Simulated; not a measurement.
**Si$_{2}$H$_{5}$O$_{7}$: geometry relaxation**

- system: Si$_{2}$H$_{5}$O$_{7}$, multiplicity 2
- method: r2SCAN/def2-SVP, UKS

Figures and captions count atoms from 1; the log counts them from 0 in places.

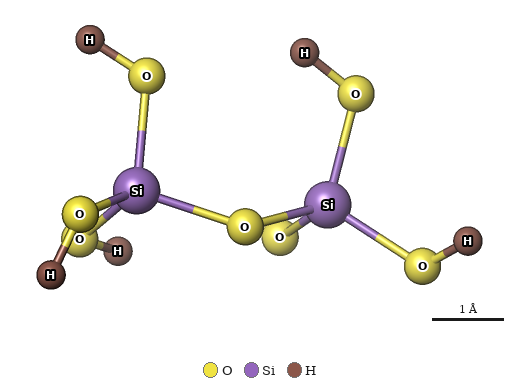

Fig. 1: The structure as given in the input (ball-and-stick view, seen at a tilt). Bond lengths as drawn: H–O 0.96 Å and O–Si 1.62 to 1.64 Å.

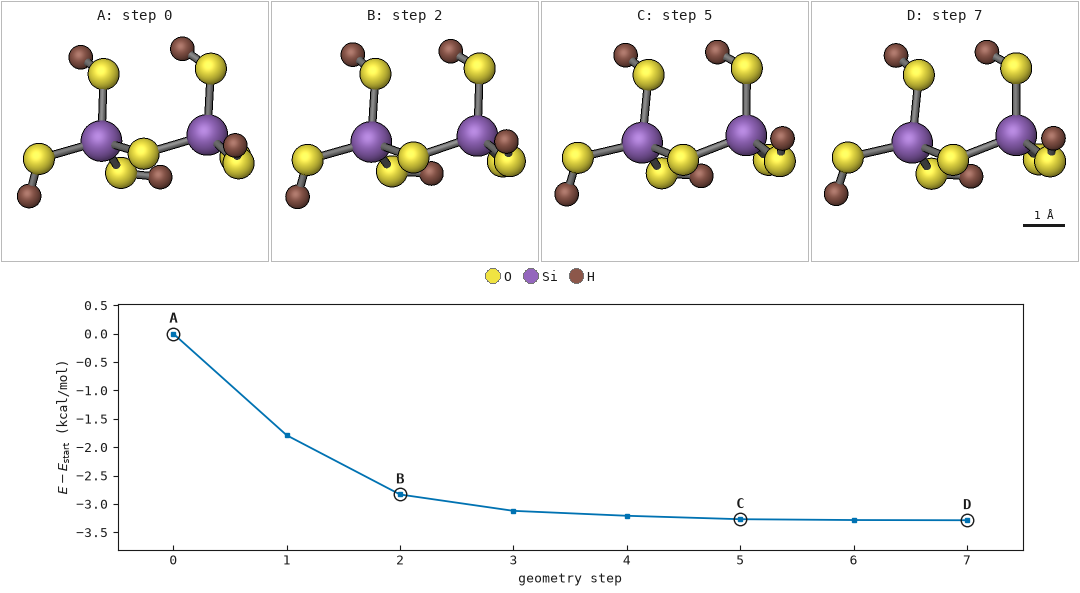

Fig. 2: Frames of the relaxation (ball-and-stick view, seen at a tilt) above the curves, on which the letters mark them (the first geometry is step 0 here and step 1 in the log).

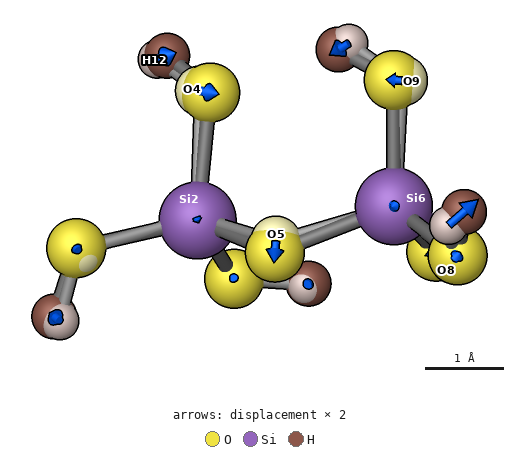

Fig. 3: Start (faint) and end (solid) with the displacements as blue arrows, magnified 2 times (ball-and-stick view, seen at a tilt). The two geometries are laid on each other by the best rigid fit. Over 7 geometry steps the energy falls by 3.29 kcal/mol. Largest force component: 0.99 eV/Å at the start, 0.0098 eV/Å at the end. H13 moves most after the best rigid fit: 0.27 Å. Largest moves by element: H 0.27 Å, O 0.17 Å, Si 0.06 Å. Among the contacts that change: O5–Si6 1.628 → 1.663 Å, Si6–O7 1.640 → 1.674 Å, Si2–O4 1.640 → 1.664 Å, Si2–O3 1.622 → 1.637 Å. Among the angles that change: O5–Si6–O7 103.3° → 95.2°, Si2–O5–Si6 128.2° → 122.9°, O7–Si6–O8 108.4° → 111.8°. (Atoms are counted from 1 in the order of the input.)

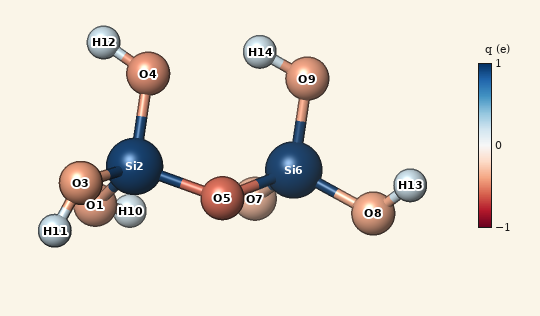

Fig. 4: Mulliken charges, as the colour of each atom (ball-and-stick view, seen at a tilt; atoms are numbered from 1 in the order of the input; Mulliken charges depend strongly on the basis). By element: O −0.58 to −0.35, Si +0.96 to +0.98 and H +0.22 e.

These pictures come from the run below.

### Input
```yaml
crystal:
  periodic: [false, false, false]
  atoms:
    - {symbol: O, position_ang: [-1.128140, 0.998840, -1.724240]}
    - {symbol: Si, position_ang: [-0.854130, -0.483910, -1.106030]}
    - {symbol: O, position_ang: [-1.046820, -1.569940, -2.294730]}
    - {symbol: O, position_ang: [-1.861390, -0.881060, 0.125650]}
    - {symbol: O, position_ang: [0.618750, -0.535010, -0.414950]}
    - {symbol: Si, position_ang: [1.132590, 0.243100, 0.919230]}
    - {symbol: O, position_ang: [0.783030, 1.812660, 0.597270]}
    - {symbol: O, position_ang: [2.730280, 0.115100, 1.165410]}
    - {symbol: O, position_ang: [0.368200, -0.341800, 2.234310]}
    - {symbol: H, position_ang: [-0.705570, 1.712520, -1.234420]}
    - {symbol: H, position_ang: [-0.763300, -1.305240, -3.170900]}
    - {symbol: H, position_ang: [-2.798580, -0.930510, -0.066820]}
    - {symbol: H, position_ang: [3.031800, -0.654930, 1.649410]}
    - {symbol: H, position_ang: [-0.530270, -0.644320, 2.063930]}
basis:
  gaussian:
    orbitals: def2-SVP
magnetization:
  spin_polarized: true
  initial_magnetization: 1
hamiltonian:
  xc: r2scan
relax: {}
```

Run as:
```bash
dft run run.yaml --threads 8 --pin off --max-ram 17400MiB --events-out events.jsonl --progress --plain --runs-dir runs
```

### Log
```
The last accepted step is kept in runs//last_step.txt (removed where the run ends without a failure and the disk answers)
Functional definition: r2SCAN
  name "r2SCAN"
  parameter k0 = 0.174
  parameter k1 = 0.065
  parameter a1 = 4.9479
  exchange = r2scan_x(k0 = k0, k1 = k1, a1 = a1)
  correlation = r2scan_c
1683 factors; their error is unknown
mean field evaluation 1: about -30128.2715 eV, gradient 8.0e1 eV
mean field evaluation 2: about -30089.5595 eV, gradient 1.3e2 eV
mean field evaluation 4: about -30149.5822 eV, gradient 4.7e0 eV
mean field evaluation 8: about -30149.6901 eV, gradient 2.4e-1 eV
mean field evaluation 16: about -30149.6074 eV, gradient 2.3e-3 eV
mean field evaluation 32: about -30149.6074 eV, gradient 2.6e-5 eV
mean field -30149.60738784 eV, -1107.9776353653 hartree, gradient 8.1e-6 eV, S^2 0.753597; 4 other end points of the search recorded, 0 dependent functions left out
the calculation of the forces begins
reference -30149.60740003 eV, -1107.9776358131 hartree; 45, 44 occupied and 114, 115 virtual orbitals, 1683 factors
relax step   1: F+E_penalty+E_count = -30149.60738784 eV  Δ(F+E_penalty+E_count) = +0.000e0 eV  max|allowed force component| = 9.902e-1 eV/Å  Δτ_max = 0.0000 Å  (148 SCF iters, accepted)
these checks for a lower state are left out or cut short: starts, cluster_reference, orbital_swaps, neighbouring_geometries, increment
1683 factors; their error is unknown
mean field evaluation 64: about -30149.6850 eV, gradient 9.1e-4 eV
mean field -30149.68497910 eV, -1107.9804867916 hartree, gradient 1.1e-5 eV, S^2 0.753642; 0 other end points of the search recorded, 0 dependent functions left out
the calculation of the forces begins
reference -30149.68499133 eV, -1107.9804872407 hartree; 45, 44 occupied and 114, 115 virtual orbitals, 1683 factors
relax step   2: F+E_penalty+E_count = -30149.68497910 eV  Δ(F+E_penalty+E_count) = -7.759e-2 eV  max|allowed force component| = 5.405e-1 eV/Å  Δτ_max = 0.0558 Å  (58 SCF iters, accepted)
these checks for a lower state are left out or cut short: starts, cluster_reference, orbital_swaps, neighbouring_geometries, increment
1683 factors; their error is unknown
mean field -30149.73022570 eV, -1107.9821495732 hartree, gradient 2.6e-6 eV, S^2 0.753754; 0 other end points of the search recorded, 0 dependent functions left out
the calculation of the forces begins
reference -30149.73023790 eV, -1107.9821500217 hartree; 45, 44 occupied and 114, 115 virtual orbitals, 1683 factors
relax step   3: F+E_penalty+E_count = -30149.73022570 eV  Δ(F+E_penalty+E_count) = -4.525e-2 eV  max|allowed force component| = 2.102e-1 eV/Å  Δτ_max = 0.1367 Å  (65 SCF iters, accepted)
these checks for a lower state are left out or cut short: starts, cluster_reference, orbital_swaps, neighbouring_geometries, increment
1683 factors; their error is unknown
mean field evaluation 96: about -30149.7427 eV, gradient 2.0e-5 eV
mean field -30149.74272151 eV, -1107.9826087858 hartree, gradient 1.5e-5 eV, S^2 0.753828; 0 other end points of the search recorded, 0 dependent functions left out
the calculation of the forces begins
reference -30149.74273363 eV, -1107.9826092311 hartree; 45, 44 occupied and 114, 115 virtual orbitals, 1683 factors
relax step   4: F+E_penalty+E_count = -30149.74272151 eV  Δ(F+E_penalty+E_count) = -1.250e-2 eV  max|allowed force component| = 1.639e-1 eV/Å  Δτ_max = 0.1041 Å  (67 SCF iters, accepted)
these checks for a lower state are left out or cut short: starts, cluster_reference, orbital_swaps, neighbouring_geometries, increment
1683 factors; their error is unknown
mean field -30149.74648593 eV, -1107.9827471256 hartree, gradient 1.9e-5 eV, S^2 0.753907; 0 other end points of the search recorded, 0 dependent functions left out
the calculation of the forces begins
reference -30149.74649806 eV, -1107.9827475714 hartree; 45, 44 occupied and 114, 115 virtual orbitals, 1683 factors
relax step   5: F+E_penalty+E_count = -30149.74648593 eV  Δ(F+E_penalty+E_count) = -3.764e-3 eV  max|allowed force component| = 9.422e-2 eV/Å  Δτ_max = 0.0422 Å  (66 SCF iters, accepted)
these checks for a lower state are left out or cut short: starts, cluster_reference, orbital_swaps, neighbouring_geometries, increment
1683 factors; their error is unknown
mean field -30149.74910810 eV, -1107.9828434888 hartree, gradient 1.9e-5 eV, S^2 0.753980; 0 other end points of the search recorded, 0 dependent functions left out
the calculation of the forces begins
reference -30149.74912026 eV, -1107.9828439355 hartree; 45, 44 occupied and 114, 115 virtual orbitals, 1683 factors
relax step   6: F+E_penalty+E_count = -30149.74910810 eV  Δ(F+E_penalty+E_count) = -2.622e-3 eV  max|allowed force component| = 5.193e-2 eV/Å  Δτ_max = 0.0521 Å  (70 SCF iters, accepted)
these checks for a lower state are left out or cut short: starts, cluster_reference, orbital_swaps, neighbouring_geometries, increment
1683 factors; their error is unknown
mean field evaluation 128: about -30149.7497 eV, gradient 4.9e-4 eV
mean field -30149.74974068 eV, -1107.9828667357 hartree, gradient 7.8e-6 eV, S^2 0.754009; 0 other end points of the search recorded, 0 dependent functions left out
the calculation of the forces begins
reference -30149.74975284 eV, -1107.9828671826 hartree; 45, 44 occupied and 114, 115 virtual orbitals, 1683 factors
relax step   7: F+E_penalty+E_count = -30149.74974068 eV  Δ(F+E_penalty+E_count) = -6.326e-4 eV  max|allowed force component| = 3.246e-2 eV/Å  Δτ_max = 0.0238 Å  (63 SCF iters, accepted)
these checks for a lower state are left out or cut short: starts, cluster_reference, orbital_swaps, neighbouring_geometries, increment
1683 factors; their error is unknown
mean field -30149.74989721 eV, -1107.9828724880 hartree, gradient 1.9e-5 eV, S^2 0.754004; 0 other end points of the search recorded, 0 dependent functions left out
the calculation of the forces begins
reference -30149.74990937 eV, -1107.9828729350 hartree; 45, 44 occupied and 114, 115 virtual orbitals, 1683 factors
relax step   8: F+E_penalty+E_count = -30149.74989721 eV  Δ(F+E_penalty+E_count) = -1.565e-4 eV  max|allowed force component| = 9.829e-3 eV/Å  Δτ_max = 0.0081 Å  (63 SCF iters, accepted)
1683 factors; their error is unknown
mean field evaluation 160: about -30149.7499 eV, gradient 2.3e-2 eV
mean field -30149.74989721 eV, -1107.9828724880 hartree, gradient 1.9e-5 eV, S^2 0.754004; 4 other end points of the search recorded, 0 dependent functions left out
the calculation of the forces begins
reference -30149.74990937 eV, -1107.9828729350 hartree; 45, 44 occupied and 114, 115 virtual orbitals, 1683 factors
Total energy: -30149.74990937 eV, -1107.9828729350 hartree
Atom 0 at    -1.137108     1.042426    -1.739497 Å, force    -0.002005    -0.006475     0.002701 eV/Å
Atom 1 at    -0.825566    -0.451905    -1.130511 Å, force     0.004083    -0.000435    -0.005601 eV/Å
Atom 2 at    -1.110087    -1.562378    -2.299111 Å, force    -0.000481     0.008048     0.005317 eV/Å
Atom 3 at    -1.733071    -0.849957     0.206449 Å, force    -0.007119    -0.001436     0.000012 eV/Å
Atom 4 at     0.724009    -0.520314    -0.527235 Å, force     0.009829     0.004391     0.002840 eV/Å
Atom 5 at     1.165529     0.189852     0.910282 Å, force     0.003603    -0.009118    -0.000376 eV/Å
Atom 6 at     0.729090     1.740146     0.453305 Å, force    -0.005712     0.002126    -0.001335 eV/Å
Atom 7 at     2.761207     0.080202     1.239975 Å, force    -0.002025    -0.005184     0.001084 eV/Å
Atom 8 at     0.314986    -0.424720     2.171031 Å, force    -0.001506     0.003458    -0.003443 eV/Å
Atom 9 at    -0.745977     1.761574    -1.218125 Å, force    -0.002015     0.001735    -0.000540 eV/Å
Atom 10 at    -0.902103    -1.290837    -3.200861 Å, force     0.001285    -0.002352    -0.002720 eV/Å
Atom 11 at    -2.684416    -0.942565     0.073495 Å, force    -0.000956     0.002325     0.000934 eV/Å
Atom 12 at     3.012374    -0.576282     1.900443 Å, force    -0.001475     0.002091    -0.001555 eV/Å
Atom 13 at    -0.592418    -0.659742     1.903480 Å, force     0.004494     0.000826     0.002681 eV/Å
Dipole moment:    -0.342121    -0.262943    -0.037816 e Å
```

### Trajectory as extended XYZ (Å, eV, eV/Å), 8 frames, from step=1 to step=8
```
14
Properties=species:S:1:pos:R:3:forces:R:3 step=1 energy=-30149.60739
O    -1.1281    0.9988   -1.7242   -0.1052   0.4016  -0.3439
Si   -0.8541   -0.4839   -1.1060   -0.6054  -0.0240  -0.3163
O    -1.0468   -1.5699   -2.2947   -0.1338  -0.5104  -0.1883
O    -1.8614   -0.8811    0.1257    0.0533  -0.1141   0.6332
O     0.6188   -0.5350   -0.4149    0.7222  -0.2669  -0.3815
Si    1.1326    0.2431    0.9192    0.5441  -0.5772   0.6687
O     0.7830    1.8127    0.5973   -0.4700   0.9902  -0.3718
O     2.7303    0.1151    1.1654    0.4623   0.1154  -0.0681
O     0.3682   -0.3418    2.2343   -0.0341  -0.0067   0.5106
H    -0.7056    1.7125   -1.2344    0.0365   0.2800   0.1306
H    -0.7633   -1.3052   -3.1709    0.0865   0.0668  -0.2798
H    -2.7986   -0.9305   -0.0668   -0.3091  -0.0296  -0.0612
H     3.0318   -0.6549    1.6494    0.1370  -0.2484   0.1448
H    -0.5303   -0.6443    2.0639   -0.3843  -0.0768  -0.0771
14
Properties=species:S:1:pos:R:3:forces:R:3 step=2 energy=-30149.68498
O    -1.1426    1.0101   -1.7198   -0.0078   0.2166  -0.1440
Si   -0.8516   -0.4846   -1.1146   -0.3589   0.0651  -0.1930
O    -1.0509   -1.5717   -2.3119   -0.0516  -0.2363  -0.1486
O    -1.8352   -0.8983    0.1416   -0.0675  -0.0663   0.3668
O     0.6400   -0.5346   -0.4317    0.4809  -0.1370  -0.3116
Si    1.1491    0.2381    0.9204    0.2829  -0.3969   0.5173
O     0.7924    1.8148    0.5662   -0.2821   0.5405  -0.2553
O     2.7497    0.0984    1.1892    0.2045  -0.0179  -0.0044
O     0.3423   -0.3259    2.2290   -0.0762  -0.0047   0.2533
H    -0.7364    1.7312   -1.2185   -0.0208   0.0717   0.0501
H    -0.7774   -1.3009   -3.1941    0.0227   0.0264  -0.0613
H    -2.7802   -0.9570   -0.0338   -0.0652  -0.0128  -0.0264
H     3.0432   -0.6762    1.6798    0.0315  -0.0576   0.0337
H    -0.5659   -0.6079    2.0411   -0.0924   0.0092  -0.0766
14
Properties=species:S:1:pos:R:3:forces:R:3 step=3 energy=-30149.73023
O    -1.1662    1.0264   -1.6927    0.0345  -0.0784   0.0358
Si   -0.8364   -0.4854   -1.1244    0.0040   0.1223   0.0785
O    -1.0622   -1.5643   -2.3368    0.0097   0.0593   0.0146
O    -1.7623   -0.9352    0.1839   -0.0860   0.0334  -0.0505
O     0.6948   -0.5351   -0.4776    0.0861   0.0002  -0.1641
Si    1.1756    0.2257    0.9121   -0.2102   0.0109   0.2071
O     0.8138    1.8094    0.4776    0.0239  -0.1364  -0.0076
O     2.7700    0.0630    1.2437   -0.1203  -0.0652  -0.0070
O     0.2773   -0.2885    2.1946    0.0666   0.0409  -0.0722
H    -0.7914    1.7511   -1.1657   -0.0084  -0.0977  -0.0046
H    -0.8196   -1.2752   -3.2259   -0.0185   0.0007   0.0938
H    -2.7162   -1.0134    0.0466    0.1079   0.0059  -0.0180
H     3.0356   -0.7125    1.7547   -0.0453   0.0751  -0.0325
H    -0.6364   -0.5306    1.9531    0.1559   0.0289  -0.0732
14
Properties=species:S:1:pos:R:3:forces:R:3 step=4 energy=-30149.74272
O    -1.1553    1.0329   -1.6915    0.0317  -0.0435   0.0545
Si   -0.8271   -0.4740   -1.1163   -0.0652   0.0082  -0.1639
O    -1.0919   -1.5551   -2.3182   -0.0047   0.0177   0.0347
O    -1.7460   -0.9064    0.2017    0.0061   0.0047   0.0041
O     0.7246   -0.5421   -0.5217   -0.0482   0.0620   0.1147
Si    1.1662    0.2083    0.8935    0.1143  -0.0417   0.0815
O     0.7860    1.7771    0.4397   -0.0208  -0.0283  -0.0325
O     2.7553    0.0535    1.2349    0.0487  -0.0180   0.0112
O     0.2851   -0.3183    2.1747   -0.0711  -0.0243  -0.0697
H    -0.7712    1.7419   -1.1509   -0.0014   0.0165  -0.0135
H    -0.8475   -1.2586   -3.2030   -0.0128  -0.0158  -0.0090
H    -2.6945   -1.0124    0.0513    0.0586   0.0126   0.0097
H     3.0155   -0.6538    1.8383   -0.0647   0.0590  -0.0436
H    -0.6229   -0.5575    1.9107    0.0294  -0.0091   0.0217
14
Properties=species:S:1:pos:R:3:forces:R:3 step=5 energy=-30149.74649
O    -1.1524    1.0375   -1.7084    0.0200  -0.0441   0.0168
Si   -0.8244   -0.4635   -1.1220   -0.0942  -0.0068  -0.0732
O    -1.0964   -1.5547   -2.3118   -0.0053  -0.0039   0.0201
O    -1.7359   -0.8866    0.2049    0.0016  -0.0011   0.0069
O     0.7269   -0.5306   -0.5266   -0.0218  -0.0347   0.0228
Si    1.1676    0.1960    0.8994    0.0164   0.0581   0.0695
O     0.7597    1.7513    0.4304    0.0092   0.0339  -0.0138
O     2.7579    0.0584    1.2366    0.0431   0.0033  -0.0073
O     0.2919   -0.3515    2.1733   -0.0419  -0.0647  -0.0145
H    -0.7589    1.7473   -1.1767    0.0086   0.0473   0.0087
H    -0.8703   -1.2590   -3.2013   -0.0063  -0.0154  -0.0357
H    -2.6857   -0.9956    0.0672    0.0509   0.0152  -0.0082
H     3.0131   -0.6241    1.8681   -0.0224   0.0085   0.0047
H    -0.6166   -0.5895    1.9100    0.0421   0.0045   0.0033
14
Properties=species:S:1:pos:R:3:forces:R:3 step=6 energy=-30149.74911
O    -1.1422    1.0411   -1.7283    0.0163   0.0116  -0.0009
Si   -0.8251   -0.4559   -1.1296   -0.0013  -0.0070   0.0085
O    -1.1059   -1.5614   -2.3044    0.0108   0.0315  -0.0038
O    -1.7300   -0.8609    0.2064    0.0142  -0.0154   0.0174
O     0.7245   -0.5214   -0.5257    0.0032  -0.0195  -0.0147
Si    1.1649    0.1942    0.9083   -0.0519   0.0334  -0.0099
O     0.7347    1.7451    0.4434    0.0239  -0.0053   0.0052
O     2.7579    0.0729    1.2396    0.0434  -0.0038   0.0136
O     0.3030   -0.3952    2.1725    0.0420  -0.0241   0.0294
H    -0.7423    1.7548   -1.2050   -0.0153  -0.0017  -0.0104
H    -0.8939   -1.2776   -3.2019   -0.0087  -0.0203   0.0034
H    -2.6798   -0.9641    0.0758   -0.0353   0.0021  -0.0107
H     3.0119   -0.5968    1.8858   -0.0144   0.0164  -0.0063
H    -0.6015   -0.6392    1.9063   -0.0269   0.0021  -0.0209
14
Properties=species:S:1:pos:R:3:forces:R:3 step=7 energy=-30149.74974
O    -1.1379    1.0422   -1.7377    0.0061   0.0104   0.0027
Si   -0.8256   -0.4523   -1.1305    0.0017  -0.0165   0.0238
O    -1.1092   -1.5624   -2.2999    0.0094   0.0202  -0.0120
O    -1.7340   -0.8525    0.2055    0.0096  -0.0011   0.0053
O     0.7241   -0.5191   -0.5255   -0.0079  -0.0123  -0.0141
Si    1.1662    0.1913    0.9115   -0.0325   0.0155  -0.0221
O     0.7300    1.7405    0.4492    0.0079  -0.0026   0.0079
O     2.7613    0.0789    1.2402    0.0103  -0.0028   0.0074
O     0.3119   -0.4173    2.1721    0.0167  -0.0076   0.0122
H    -0.7422    1.7591   -1.2161   -0.0085   0.0000  -0.0073
H    -0.9027   -1.2858   -3.2008   -0.0030  -0.0130   0.0068
H    -2.6848   -0.9500    0.0736   -0.0028   0.0040  -0.0067
H     3.0132   -0.5804    1.8974   -0.0008   0.0022   0.0017
H    -0.5939   -0.6567    1.9041   -0.0064   0.0036  -0.0056
14
Properties=species:S:1:pos:R:3:forces:R:3 step=8 energy=-30149.74990
O    -1.1371    1.0424   -1.7395   -0.0020  -0.0065   0.0027
Si   -0.8256   -0.4519   -1.1305    0.0041  -0.0004  -0.0056
O    -1.1101   -1.5624   -2.2991   -0.0005   0.0080   0.0053
O    -1.7331   -0.8500    0.2064   -0.0071  -0.0014   0.0000
O     0.7240   -0.5203   -0.5272    0.0098   0.0044   0.0028
Si    1.1655    0.1899    0.9103    0.0036  -0.0091  -0.0004
O     0.7291    1.7401    0.4533   -0.0057   0.0021  -0.0013
O     2.7612    0.0802    1.2400   -0.0020  -0.0052   0.0011
O     0.3150   -0.4247    2.1710   -0.0015   0.0035  -0.0034
H    -0.7460    1.7616   -1.2181   -0.0020   0.0017  -0.0005
H    -0.9021   -1.2908   -3.2009    0.0013  -0.0024  -0.0027
H    -2.6844   -0.9426    0.0735   -0.0010   0.0023   0.0009
H     3.0124   -0.5763    1.9004   -0.0015   0.0021  -0.0016
H    -0.5924   -0.6597    1.9035    0.0045   0.0008   0.0027
```

### Results in brief

```json
{"quantity": "outcome", "value": "converged"}
{"quantity": "total energy", "value": "−1107.982873 hartree"}
{"quantity": "basis functions", "value": "159"}
{"quantity": "largest force", "value": "0.011 eV/Å"}
{"quantity": "⟨S²⟩", "value": "0.754"}
{"quantity": "SCF solution under orbital rotations", "value": "stable"}
{"quantity": "dipole moment", "value": "2.08 D"}
{"quantity": "hardware", "value": "8 threads of AMD EPYC (Zen 5), 32 GiB of memory available, shared host"}
{"quantity": "wall time", "value": "24 s (CPU time 3 min)"}
{"quantity": "peak memory", "value": "0.64 GiB"}
```
